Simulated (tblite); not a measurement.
Frequency calculation, with input and output: B14N14H16

- system: B14N14H16 ((5,3) BN nanotube piece)
- method: GFN2-xTB harmonic vibrations, gas phase (tblite 0.8.0)

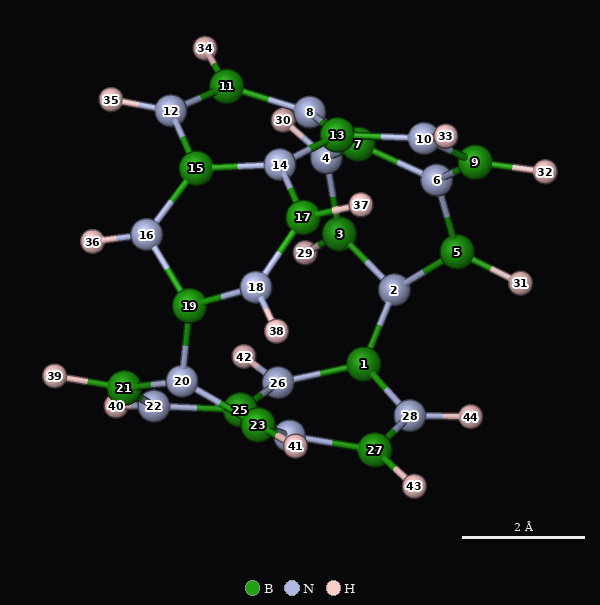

The structure (ball-and-stick view, seen at a tilt; atoms are numbered from 1 in the order of the input).

Input file
```
{"job": {"kind": "ir", "xc": "GFN2-xTB", "basis": "xTB"}, "charge": 0, "multiplicity": 1}
B      2.798499     0.395570     0.209794
N      2.528532     1.794152     0.049485
B      2.172975     2.313407    -1.256243
N      0.881371     2.836393    -1.427923
B      1.816964     2.388399     1.170411
N      0.457311     2.741978     0.976094
B     -0.075399     2.640912    -0.365826
N     -1.386111     2.121915    -0.597301
B     -0.470021     2.684923     2.082291
N     -1.697832     2.048040     1.839269
B     -1.908371     1.809118    -1.901175
N     -2.595189     0.592085    -2.052673
B     -1.973979     1.459768     0.553404
N     -2.586960     0.178975     0.383136
B     -2.589279    -0.351743    -0.960832
N     -2.382271    -1.740145    -1.169626
B     -2.702769    -0.767332     1.471569
N     -2.313176    -2.091766     1.215372
B     -1.759886    -2.442654    -0.074227
N     -0.483263    -3.075572    -0.245117
B      0.115223    -3.126337    -1.561534
N      1.355691    -2.495227    -1.752277
B      0.423623    -2.889081     0.874278
N      1.613210    -2.143944     0.666356
B      1.924638    -1.718262    -0.680142
N      2.649231    -0.521084    -0.892074
B      2.301723    -1.489600     1.754215
N      2.910535    -0.249887     1.496341
H      2.929166     2.265787    -2.156914
H      0.551108     3.090115    -2.344997
H      2.311748     2.469065     2.231947
H     -0.180886     3.079133     3.147846
H     -2.301911     1.815156     2.610853
H     -1.742221     2.519176    -2.824003
H     -2.885103     0.286770    -2.968916
H     -2.213391    -2.059054    -2.111003
H     -3.060035    -0.444951     2.543559
H     -2.194023    -2.731897     1.983640
H     -0.436896    -3.645963    -2.461049
H      1.757266    -2.438394    -2.675096
H      0.140594    -3.269669     1.948211
H      2.737071    -0.158351    -1.828513
H      2.307024    -1.956587     2.830553
H      3.258773     0.292951     2.270347
```

The first line tells a small driver script what to run in tblite; the rest is the geometry in Å.

Run as:
```bash
OMP_NUM_THREADS=2 python <driver script> task.json out
```

The program's output
```
mode    cm-1     km/mol
  1      50.7      0.11
  2      54.6      0.24
  3      67.1      0.14
  4      73.8      0.24
  5     138.8      0.29
  6     140.7      0.02
  7     150.0      0.17
  8     158.2      0.17
  9     192.6      0.05
 10     197.5      2.65
 11     218.1      0.44
 12     235.6      1.69
 13     250.0      0.86
 14     275.9      0.67
 15     279.3      2.51
 16     285.5      3.07
 17     305.3      1.70
 18     318.8      1.43
 19     322.4      0.71
 20     340.5      1.77
 21     348.4      3.63
 22     373.9      0.60
 23     375.9      0.07
 24     391.5      3.79
 25     402.4      0.44
 26     413.4      2.60
 27     418.9      0.61
 28     426.9      6.64
 29     432.0      4.59
 30     446.4      9.56
 31     469.2      4.34
 32     492.0      1.37
 33     524.4      3.57
 34     529.7      6.69
 35     543.9      3.61
 36     549.0      5.90
 37     557.8      1.81
 38     585.5      3.24
 39     607.0     52.91
 40     615.0     40.24
 41     620.8     87.67
 42     635.6     32.68
 43     644.3     37.25
 44     652.3      1.15
 45     653.3      9.84
 46     663.5     56.10
 47     667.9     36.16
 48     670.4    108.15
 49     683.7    309.66
 50     690.1      5.20
 51     698.4     41.83
 52     708.5     53.03
 53     730.0      3.62
 54     746.6     77.29
 55     761.9     52.74
 56     767.3     11.36
 57     770.0     21.56
 58     782.3     38.55
 59     785.1    109.49
 60     785.9    178.11
 61     789.7    256.76
 62     795.3    120.78
 63     803.0     11.35
 64     814.5     41.83
 65     822.6      3.73
 66     888.3      2.43
 67     928.7      5.31
 68     936.0     17.98
 69     968.7      0.67
 70     991.7      6.52
 71     994.2      9.41
 72    1001.4      5.54
 73    1017.1     10.45
 74    1020.5     10.13
 75    1045.0      2.38
 76    1053.0      4.20
 77    1063.7      5.94
 78    1080.3     12.96
 79    1091.8      8.42
 80    1102.1      7.80
 81    1115.7     17.91
 82    1119.7      3.33
 83    1129.6     38.67
 84    1133.5     29.03
 85    1180.3      0.83
 86    1187.4      1.48
 87    1190.1     23.66
 88    1191.7     14.78
 89    1199.4      4.67
 90    1204.2     12.45
 91    1210.8      8.27
 92    1214.6     13.34
 93    1227.1     15.55
 94    1230.5    133.48
 95    1233.4     25.58
 96    1250.4     53.08
 97    1265.6     22.83
 98    1281.3      7.53
 99    1285.2     29.95
100    1304.0    262.38
101    1309.7     53.36
102    1332.3     78.66
103    1339.3    372.14
104    1341.4    312.66
105    1344.6    128.67
106    1358.6   1668.67
107    1373.4   1054.12
108    1391.5    615.94
109    1411.7    891.70
110    1429.4   2621.54
111    2552.9    223.60
112    2559.8    236.97
113    2561.6    340.90
114    2571.8    139.08
115    2578.6    116.14
116    2580.2     80.75
117    2597.9    254.31
118    2605.4    336.27
119    3458.6      2.30
120    3461.7      2.92
121    3466.2      1.03
122    3467.3      1.93
123    3475.3      0.66
124    3477.1      0.05
125    3477.7      0.16
126    3480.0      0.02
```

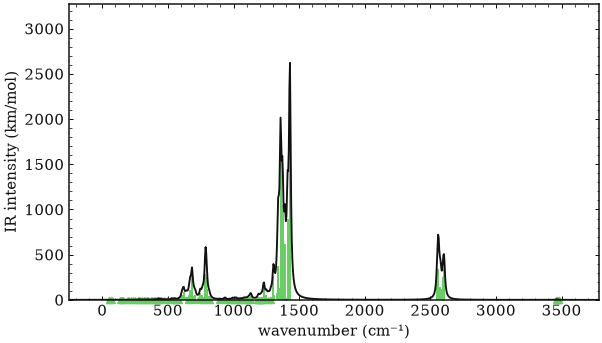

Harmonic infrared spectrum, unscaled: sticks (degenerate modes added up, dark ones marked on the axis) with a Lorentzian envelope of 16 cm⁻¹ full width, scaled to the tallest stick. 126 modes from 51 to 3480 cm⁻¹, none imaginary. The strongest line is at 1429 cm⁻¹ (2622 km/mol).

Key numbers

```tsv
quantity	value
outcome	converged
total energy	−1833.7755 eV
zero-point energy	190.1930 kcal/mol
hardware	2 CPU threads, shared host
wall time	11 s (CPU time 15 s)
peak memory	0.17 GiB
```

Hardware: 2 threads of Arm Neoverse N1. The machine was shared with other jobs.
